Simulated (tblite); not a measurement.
**Geometry relaxation, with input and output: C$_{2}$H$_{2}$KO (charge +1) (part 1 of 2)**

- system: C$_{2}$H$_{2}$KO, charge +1
- method: GFN2-xTB geometry optimisation, gas phase (tblite 0.8.0)

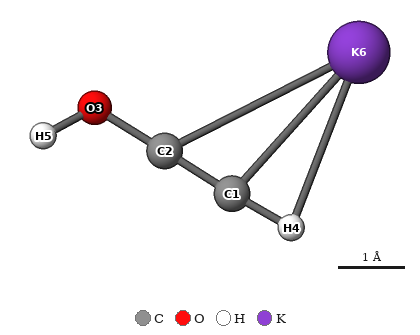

Figure 1. The starting structure (ball-and-stick view, seen on its broad side; atoms are numbered from 1 in the order of the input). Sticks mark near contacts. Bond lengths as drawn: C–C 1.23 Å, C–H 1.06 Å, C–K 2.90 to 3.33 Å, C–O 1.28 Å, H–K 2.88 Å and H–O 0.98 Å.

**The input**
```
{"job": {"kind": "relax", "xc": "GFN2-xTB", "basis": "xTB"}, "charge": 1, "multiplicity": 1}
C      1.095100     0.039600    -0.280000
C     -0.128600    -0.027500    -0.143800
O     -1.392400    -0.144400    -0.005100
H      2.137400     0.131900    -0.431100
H     -1.676100     0.011900     0.920300
K      1.214600     0.879000    -3.054700
```

The first line tells a small driver script what to run in tblite; the rest is the geometry in Å.

Run as:
```bash
OMP_NUM_THREADS=1 python <driver script> task.json out
```

**What the program printed**
```
step      E/eV     max force
  0    -248.08927    2.941
  1    -247.92094    8.125
  2    -248.13937    0.595
  3    -248.14758    0.470
  4    -248.17516    0.663
  5    -248.19805    0.699
  6    -248.20244    0.613
  7    -248.21638    0.309
  8    -248.21877    0.157
  9    -248.22059    0.164
 10    -248.22223    0.189
 11    -248.22623    0.304
 12    -248.22841    0.266
 13    -248.23130    0.123
 14    -248.23250    0.111
 15    -248.23317    0.116
 16    -248.23377    0.085
 17    -248.23457    0.101
 18    -248.23592    0.115
 19    -248.23785    0.139
 20    -248.23970    0.140
 21    -248.24086    0.112
 22    -248.24191    0.123
 23    -248.24332    0.133
 24    -248.24454    0.119
 25    -248.24511    0.204
 26    -248.24579    0.085
 27    -248.24611    0.067
 28    -248.24649    0.048
 29    -248.24673    0.042
 30    -248.24688    0.036
 31    -248.24699    0.037
 32    -248.24718    0.051
 33    -248.24749    0.061
 34    -248.24783    0.044
 35    -248.24799    0.056
 36    -248.24803    0.016
 37    -248.24809    0.030
 38    -248.24812    0.022
 39    -248.24815    0.007
```

**Trajectory as extended XYZ (Å, eV, eV/Å), 40 frames, from step=0 to step=39**
```
6
Properties=species:S:1:pos:R:3:forces:R:3 step=0 energy=-248.08927
C     1.0951    0.0396   -0.2800   -2.7470   0.0630  -0.1450
C    -0.1286   -0.0275   -0.1438    2.9210   0.1520  -0.3100
O    -1.3924   -0.1444   -0.0051   -0.1670   0.0590   0.6130
H     2.1374    0.1319   -0.4311    0.0270  -0.1760   0.3750
H    -1.6761    0.0119    0.9203    0.0270  -0.1080  -0.4750
K     1.2146    0.8790   -3.0547   -0.0630   0.0100  -0.0580
6
Properties=species:S:1:pos:R:3:forces:R:3 step=1 energy=-247.92094
C     1.0559    0.0405   -0.2820    7.4610   0.6680  -1.3390
C    -0.0869   -0.0253   -0.1482   -8.0220  -0.5390   1.1710
O    -1.3948   -0.1436    0.0036    1.6090   0.1330  -0.2920
H     2.1378    0.1294   -0.4257   -1.0210  -0.2410   0.4640
H    -1.6757    0.0103    0.9135    0.0450  -0.0180   0.0310
K     1.2137    0.8792   -3.0555   -0.0730  -0.0030  -0.0350
6
Properties=species:S:1:pos:R:3:forces:R:3 step=2 energy=-248.13937
C     1.0833    0.0432   -0.2875   -0.4070   0.1950  -0.3870
C    -0.1163   -0.0274   -0.1438    0.3500   0.0010   0.0670
O    -1.3885   -0.1430    0.0030    0.3020   0.0010  -0.0090
H     2.1337    0.1283   -0.4236   -0.1380  -0.1850   0.3680
H    -1.6755    0.0102    0.9133   -0.0440  -0.0190   0.0150
K     1.2134    0.8792   -3.0557   -0.0630   0.0070  -0.0540
6
Properties=species:S:1:pos:R:3:forces:R:3 step=3 energy=-248.14758
C     1.0807    0.0463   -0.2937   -0.1330   0.2090  -0.3990
C    -0.1148   -0.0276   -0.1424    0.1990  -0.0020   0.0910
O    -1.3835   -0.1429    0.0030    0.0890  -0.0110   0.0580
H     2.1312    0.1255   -0.4180   -0.0820  -0.1790   0.3460
H    -1.6760    0.0098    0.9133   -0.0130  -0.0250  -0.0410
K     1.2124    0.8793   -3.0565   -0.0610   0.0080  -0.0540
6
Properties=species:S:1:pos:R:3:forces:R:3 step=4 energy=-248.17516
C     1.0731    0.0659   -0.3317    0.4680   0.2470  -0.3990
C    -0.1054   -0.0286   -0.1331   -0.4020  -0.0350   0.2110
O    -1.3668   -0.1430    0.0073   -0.3350  -0.0860  -0.0330
H     2.1202    0.1087   -0.3853    0.3070  -0.1460   0.2350
H    -1.6778    0.0075    0.9098    0.0130   0.0080   0.0460
K     1.2068    0.8800   -3.0614   -0.0510   0.0130  -0.0590
6
Properties=species:S:1:pos:R:3:forces:R:3 step=5 energy=-248.19805
C     1.0673    0.0893   -0.3755    0.5780   0.2470  -0.3050
C    -0.0986   -0.0300   -0.1206   -0.2720  -0.0270   0.1790
O    -1.3560   -0.1450    0.0096   -0.5940  -0.1290   0.0190
H     2.1167    0.0897   -0.3492    0.2900  -0.1340   0.1590
H    -1.6796    0.0056    0.9087    0.0370   0.0250   0.0140
K     1.2003    0.8809   -3.0674   -0.0400   0.0190  -0.0660
6
Properties=species:S:1:pos:R:3:forces:R:3 step=6 energy=-248.20244
C     1.0598    0.1434   -0.4723    0.3320  -0.0610   0.5120
C    -0.0806   -0.0332   -0.0923    0.4070   0.1320  -0.2830
O    -1.3435   -0.1521    0.0148   -0.2620  -0.1820   0.0170
H     2.1116    0.0466   -0.2698   -0.4790  -0.0130  -0.1780
H    -1.6832    0.0023    0.9067    0.0200   0.0880   0.0290
K     1.1859    0.8834   -3.0815   -0.0170   0.0360  -0.0980
6
Properties=species:S:1:pos:R:3:forces:R:3 step=7 energy=-248.21638
C     1.0679    0.1136   -0.4155    0.1490   0.1540  -0.0490
C    -0.0891   -0.0307   -0.1091   -0.3040  -0.0180   0.0510
O    -1.3557   -0.1501    0.0113   -0.0750  -0.0990  -0.0150
H     2.1142    0.0704   -0.3154    0.2330  -0.1090   0.0810
H    -1.6810    0.0050    0.9088    0.0300   0.0460   0.0090
K     1.1938    0.8823   -3.0745   -0.0330   0.0260  -0.0770
6
Properties=species:S:1:pos:R:3:forces:R:3 step=8 energy=-248.21877
C     1.0673    0.1204   -0.4244    0.0990   0.1130   0.0470
C    -0.0882   -0.0309   -0.1067   -0.1410   0.0040  -0.0170
O    -1.3549   -0.1522    0.0116   -0.0570  -0.0990   0.0080
H     2.1150    0.0649   -0.3069    0.1010  -0.0950   0.0490
H    -1.6811    0.0054    0.9088    0.0290   0.0490  -0.0080
K     1.1919    0.8829   -3.0769   -0.0310   0.0280  -0.0790
6
Properties=species:S:1:pos:R:3:forces:R:3 step=9 energy=-248.22059
C     1.0672    0.1289   -0.4310    0.0230   0.0580   0.1520
C    -0.0877   -0.0307   -0.1054    0.0210   0.0230  -0.0880
O    -1.3550   -0.1563    0.0121    0.0100  -0.0910   0.0170
H     2.1167    0.0577   -0.2979   -0.0480  -0.0730   0.0130
H    -1.6806    0.0068    0.9087    0.0210   0.0540  -0.0160
K     1.1895    0.8841   -3.0809   -0.0290   0.0290  -0.0770
6
Properties=species:S:1:pos:R:3:forces:R:3 step=10 energy=-248.22223
C     1.0679    0.1343   -0.4296   -0.0300   0.0250   0.1850
C    -0.0886   -0.0301   -0.1068    0.1160   0.0240  -0.1120
O    -1.3557   -0.1608    0.0124    0.0510  -0.0770   0.0250
H     2.1185    0.0527   -0.2941   -0.1240  -0.0570   0.0020
H    -1.6798    0.0090    0.9086    0.0150   0.0540  -0.0270
K     1.1877    0.8854   -3.0848   -0.0280   0.0300  -0.0730
6
Properties=species:S:1:pos:R:3:forces:R:3 step=11 energy=-248.22623
C     1.0707    0.1487   -0.4166   -0.1510  -0.0500   0.1890
C    -0.0920   -0.0281   -0.1145    0.2820   0.0040  -0.1130
O    -1.3577   -0.1758    0.0135    0.1560  -0.0230   0.0350
H     2.1230    0.0384   -0.2867   -0.2580  -0.0100  -0.0020
H    -1.6764    0.0172    0.9075   -0.0020   0.0490  -0.0550
K     1.1825    0.8900   -3.0975   -0.0270   0.0300  -0.0540
6
Properties=species:S:1:pos:R:3:forces:R:3 step=12 energy=-248.22841
C     1.0721    0.1552   -0.4072   -0.1550  -0.0610   0.1320
C    -0.0930   -0.0274   -0.1194    0.2570  -0.0210  -0.0650
O    -1.3571   -0.1837    0.0145    0.1700  -0.0020   0.0180
H     2.1230    0.0314   -0.2836   -0.2360   0.0070   0.0080
H    -1.6746    0.0221    0.9061   -0.0090   0.0490  -0.0500
K     1.1796    0.8928   -3.1046   -0.0260   0.0290  -0.0430
6
Properties=species:S:1:pos:R:3:forces:R:3 step=13 energy=-248.23130
C     1.0737    0.1642   -0.3961   -0.0740  -0.0430   0.0220
C    -0.0921   -0.0275   -0.1254    0.0990  -0.0650   0.0320
O    -1.3527   -0.1941    0.0165    0.1160   0.0070  -0.0110
H     2.1187    0.0212   -0.2769   -0.1060   0.0200   0.0230
H    -1.6723    0.0295    0.9027   -0.0110   0.0520  -0.0370
K     1.1748    0.8971   -3.1152   -0.0240   0.0280  -0.0290
6
Properties=species:S:1:pos:R:3:forces:R:3 step=14 energy=-248.23250
C     1.0740    0.1701   -0.3945    0.0090  -0.0240  -0.0270
C    -0.0898   -0.0290   -0.1264   -0.0080  -0.0800   0.0770
O    -1.3479   -0.1992    0.0178    0.0370  -0.0030  -0.0170
H     2.1140    0.0148   -0.2697   -0.0090   0.0240   0.0210
H    -1.6715    0.0339    0.9000   -0.0070   0.0560  -0.0330
K     1.1714    0.8999   -3.1215   -0.0210   0.0280  -0.0220
6
Properties=species:S:1:pos:R:3:forces:R:3 step=15 energy=-248.23317
C     1.0741    0.1750   -0.3967    0.0410  -0.0240  -0.0340
C    -0.0874   -0.0313   -0.1250   -0.0370  -0.0740   0.0820
O    -1.3440   -0.2028    0.0185   -0.0210  -0.0160  -0.0100
H     2.1102    0.0099   -0.2625    0.0420   0.0280   0.0130
H    -1.6713    0.0376    0.8976   -0.0060   0.0590  -0.0330
K     1.1684    0.9022   -3.1263   -0.0190   0.0280  -0.0180
6
Properties=species:S:1:pos:R:3:forces:R:3 step=16 energy=-248.23377
C     1.0742    0.1783   -0.3999    0.0290  -0.0350  -0.0200
C    -0.0849   -0.0347   -0.1221   -0.0200  -0.0550   0.0610
O    -1.3409   -0.2058    0.0190   -0.0550  -0.0300   0.0000
H     2.1074    0.0065   -0.2560    0.0730   0.0310   0.0030
H    -1.6713    0.0416    0.8949   -0.0100   0.0610  -0.0300
K     1.1656    0.9046   -3.1304   -0.0170   0.0280  -0.0140
6
Properties=species:S:1:pos:R:3:forces:R:3 step=17 energy=-248.23457
C     1.0746    0.1800   -0.4026   -0.0080  -0.0500   0.0030
C    -0.0822   -0.0402   -0.1175    0.0180  -0.0250   0.0210
O    -1.3382   -0.2096    0.0194   -0.0720  -0.0420   0.0170
H     2.1054    0.0044   -0.2497    0.0960   0.0300  -0.0040
H    -1.6718    0.0479    0.8911   -0.0190   0.0600  -0.0270
K     1.1622    0.9080   -3.1351   -0.0150   0.0260  -0.0100
6
Properties=species:S:1:pos:R:3:forces:R:3 step=18 energy=-248.23592
C     1.0754    0.1790   -0.4031   -0.0540  -0.0690   0.0260
C    -0.0786   -0.0502   -0.1101    0.0640   0.0180  -0.0390
O    -1.3354   -0.2164    0.0198   -0.0730  -0.0520   0.0500
H     2.1048    0.0036   -0.2427    0.1120   0.0270  -0.0060
H    -1.6729    0.0601    0.8843   -0.0350   0.0530  -0.0290
K     1.1567    0.9143   -3.1426   -0.0130   0.0230  -0.0020
6
Properties=species:S:1:pos:R:3:forces:R:3 step=19 energy=-248.23785
C     1.0767    0.1731   -0.3982   -0.0670  -0.0810   0.0280
C    -0.0749   -0.0651   -0.1007    0.0770   0.0610  -0.0980
O    -1.3333   -0.2271    0.0209   -0.0490  -0.0510   0.0990
H     2.1076    0.0057   -0.2370    0.1030   0.0190   0.0000
H    -1.6752    0.0797    0.8736   -0.0530   0.0340  -0.0390
K     1.1491    0.9241   -3.1530   -0.0110   0.0180   0.0090
6
Properties=species:S:1:pos:R:3:forces:R:3 step=20 energy=-248.23970
C     1.0782    0.1628   -0.3882   -0.0020  -0.0720  -0.0020
C    -0.0729   -0.0791   -0.0938    0.0290   0.0780  -0.1130
O    -1.3330   -0.2385    0.0233    0.0000  -0.0430   0.1190
H     2.1139    0.0107   -0.2357    0.0500   0.0100   0.0140
H    -1.6783    0.1003    0.8625   -0.0660   0.0160  -0.0370
K     1.1421    0.9342   -3.1624   -0.0110   0.0110   0.0200
6
Properties=species:S:1:pos:R:3:forces:R:3 step=21 energy=-248.24086
C     1.0798    0.1550   -0.3796    0.0670  -0.0570  -0.0370
C    -0.0728   -0.0860   -0.0926   -0.0230   0.0700  -0.0850
O    -1.3332   -0.2467    0.0267    0.0440  -0.0400   0.0920
H     2.1196    0.0141   -0.2361   -0.0080   0.0060   0.0230
H    -1.6811    0.1135    0.8552   -0.0700   0.0140  -0.0180
K     1.1377    0.9406   -3.1679   -0.0110   0.0070   0.0260
6
Properties=species:S:1:pos:R:3:forces:R:3 step=22 energy=-248.24191
C     1.0820    0.1494   -0.3736    0.0940  -0.0450  -0.0650
C    -0.0723   -0.0901   -0.0937   -0.0580   0.0570  -0.0420
O    -1.3321   -0.2557    0.0315    0.0680  -0.0290   0.0680
H     2.1238    0.0151   -0.2340   -0.0390   0.0040   0.0270
H    -1.6846    0.1253    0.8488   -0.0550   0.0080  -0.0190
K     1.1332    0.9465   -3.1734   -0.0100   0.0040   0.0300
6
Properties=species:S:1:pos:R:3:forces:R:3 step=23 energy=-248.24332
C     1.0853    0.1413   -0.3712    0.1010  -0.0220  -0.0830
C    -0.0708   -0.0935   -0.0953   -0.0990   0.0430   0.0230
O    -1.3289   -0.2667    0.0397    0.0840  -0.0360   0.0070
H     2.1279    0.0164   -0.2292   -0.0520  -0.0020   0.0220
H    -1.6910    0.1394    0.8401   -0.0270   0.0170  -0.0020
K     1.1275    0.9536   -3.1786   -0.0070   0.0010   0.0330
```

Time and hardware: the GFN2-xTB geometry optimisation behind this (6 atoms in its input) took 0.07 s of wall time on one thread of Arm Neoverse V2. The host was shared, so the time is rough.
